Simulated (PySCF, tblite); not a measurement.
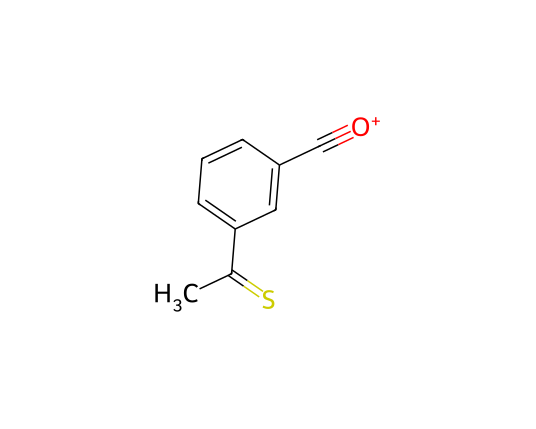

A structural formula. State: charge +1, singlet.

Write the SMILES.

CC(=S)c1cccc(C#[O+])c1

Give the formula, hydrogens included.

C9H7OS, charge +1.

An optimisation with GFN2-xTB gave a structure of which point group?

C1. Other conformers may differ.

The parts below concern this one geometry. Atoms keep their numbers from picture to picture. The computed structure is the end point of a GFN2-xTB optimisation. A GFN2-xTB frequency run at this geometry shows a minimum.

### Geometry

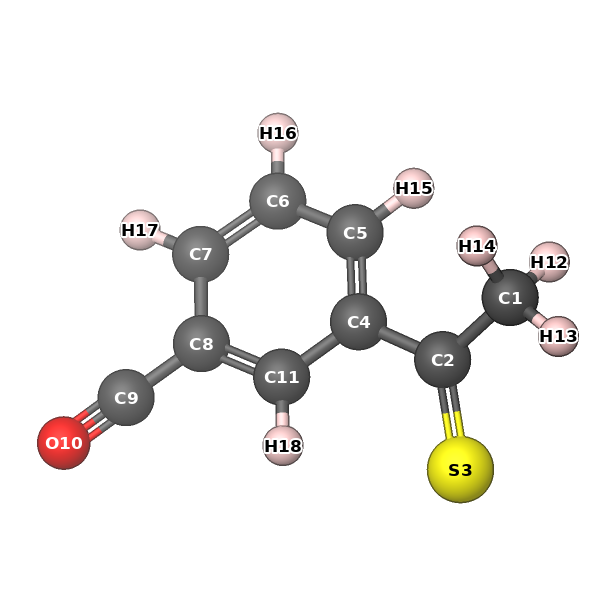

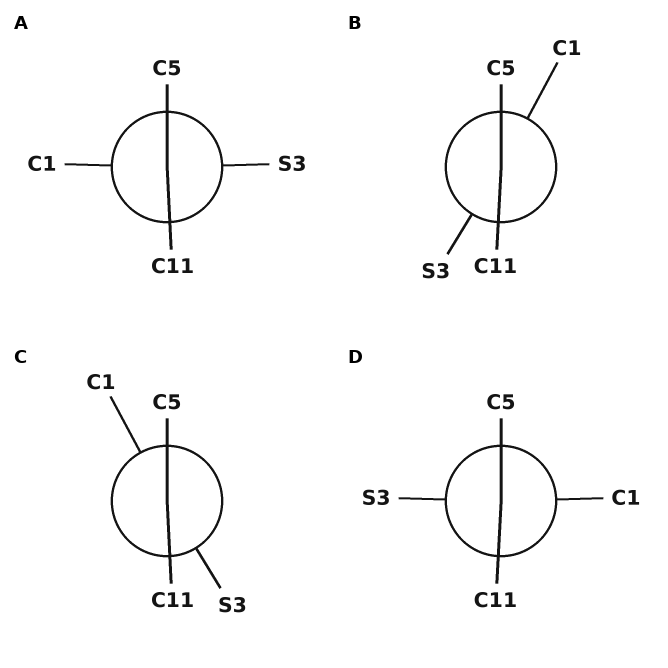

Depth is shown by fading: the farther an atom, the more it takes the colour of the background. Bonds that would overlap in a projection are set slightly apart. A GFN2-xTB frequency run at this geometry shows a minimum.

Which Newman projection shows the view along C4–C2, with C4 in front?

B. The torsion angle C5–C4–C2–S3 is −148°, anticlinal.

### Ring current

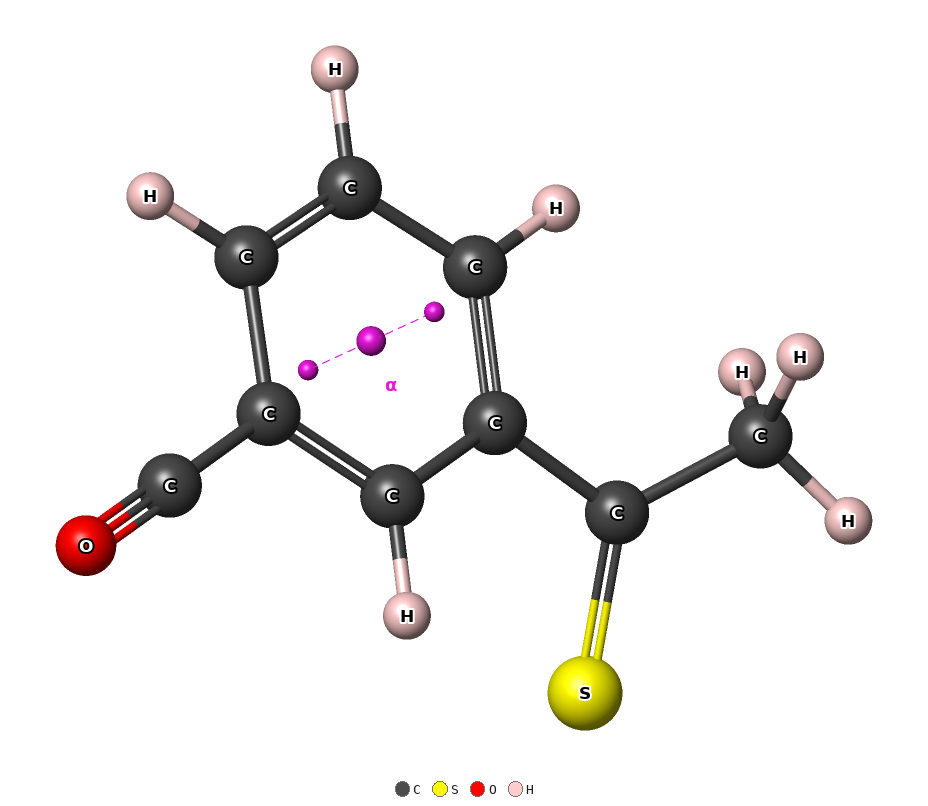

The small points mark where nucleus-independent chemical shifts (NICS) were computed: at the centre of each lettered ring and 1 Å above and below it. A GFN2-xTB frequency run at this geometry shows a minimum. Level of theory: GIAO PBE0/pcSseg-1 NMR shielding, non-relativistic, gas phase (PySCF 2.14.0).

Give NICS(0), NICS(1) and the out-of-plane component NICS(1)zz for each ring (means of the two sides).

| ring | members | NICS(0) | NICS(1) | NICS(1)zz |
| --- | --- | --- | --- | --- |
| α | C6 | −6.6 | −9.3 | −20.6 |

Values in ppm.

What do the values say about the ring currents?

Ring α: diatropic, as in an aromatic ring. NICS is one index among several.

### Charges

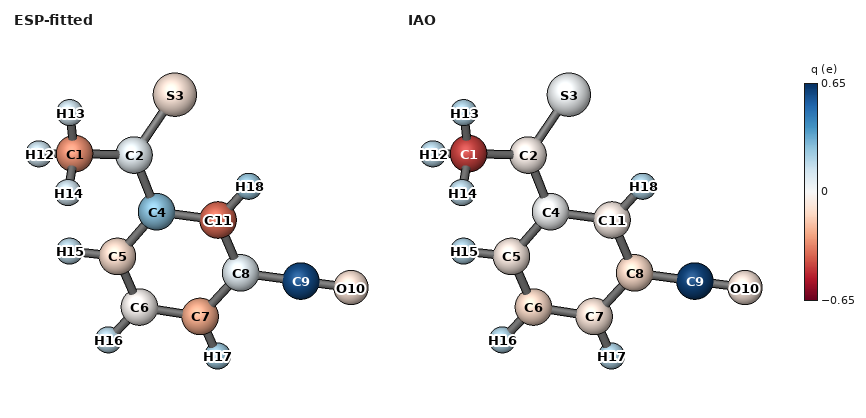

Atomic charges of one calculation by 2 schemes, on one colour scale. A GFN2-xTB frequency run at this geometry shows a minimum. Method: PBE0/pcSseg-1 (PySCF 2.14.0).

On which atom do the schemes disagree most?

On C11 (from −0.37 to −0.05 e).

List the charges (e), one line for each set of equivalent atoms.

```
atom  ESP-fitted    IAO
  C1       −0.30  −0.44
  C2        0.06  −0.04
  S3       −0.08   0.02
  C4        0.28   0.01
  C5       −0.11  −0.06
  C6       −0.02  −0.12
  C7       −0.24  −0.08
  C8        0.07  −0.12
  C9        0.58   0.60
 O10       −0.09  −0.08
 C11       −0.37  −0.05
 H12        0.14   0.18
 H13        0.13   0.20
 H14        0.13   0.17
 H15        0.17   0.20
 H16        0.18   0.20
 H17        0.23   0.20
 H18        0.24   0.20
```

### Electronic properties

A GFN2-xTB frequency run at this geometry shows a minimum. Level of theory: PBE0/pcSseg-1, gas phase (PySCF 2.14.0).

Predict the main results.

- HOMO energy (Kohn–Sham orbital): −10.29 eV
- LUMO energy (Kohn–Sham orbital): −7.94 eV
- HOMO–LUMO gap: 2.35 eV

### NMR shielding

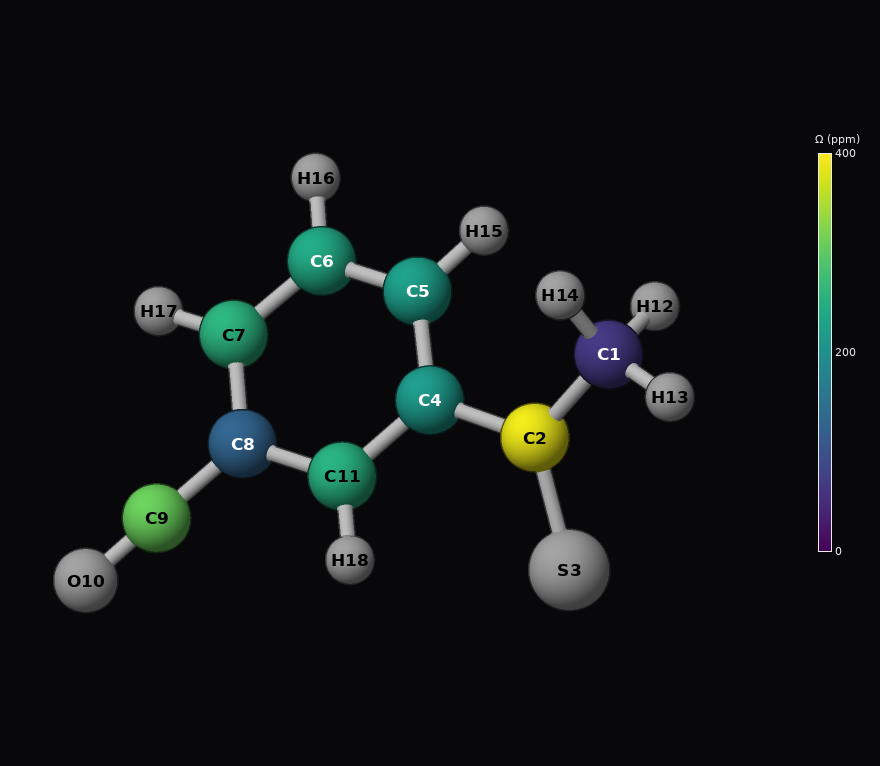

The C atoms are coloured by the span of their shielding tensor. A GFN2-xTB frequency run at this geometry shows a minimum. Method: GIAO PBE0/pcSseg-1 NMR shielding, non-relativistic, gas phase (PySCF 2.14.0). Principal shieldings σ11 ≤ σ22 ≤ σ33, span Ω = σ33 − σ11, skew κ = 3(σiso − σ22)/Ω.

Which C atom has the most anisotropic shielding?

C2, with a span of 387 ppm.

Give the shielding tensors of the C atoms.

| atom | σ11 | σ22 | σ33 | σiso | Ω | κ |
| --- | --- | --- | --- | --- | --- | --- |
| C1 | 117.7 | 145.0 | 184.2 | 149.0 | 66.5 | 0.18 |
| C2 | −250.6 | −101.4 | 136.2 | −71.9 | 386.8 | 0.23 |
| C4 | −50.7 | −3.0 | 164.4 | 36.9 | 215.0 | 0.56 |
| C5 | −45.9 | −16.5 | 176.3 | 37.9 | 222.2 | 0.74 |
| C6 | −56.4 | 14.6 | 183.5 | 47.2 | 239.9 | 0.41 |
| C7 | −75.5 | 8.7 | 181.2 | 38.1 | 256.7 | 0.34 |
| C8 | 40.2 | 103.5 | 167.6 | 103.8 | 127.4 | 0.01 |
| C9 | −100.3 | −62.2 | 208.0 | 15.2 | 308.4 | 0.75 |
| C11 | −78.2 | −0.3 | 174.0 | 31.8 | 252.2 | 0.38 |

Shieldings and span in ppm.

Wall-clock with 18 atoms in the input: PBE0/pcSseg-1 NMR shielding in PySCF, 2.4 min, on one thread of AMD EPYC. Time covers all that its run computed. The hosts were shared with other jobs, which can slow a run.
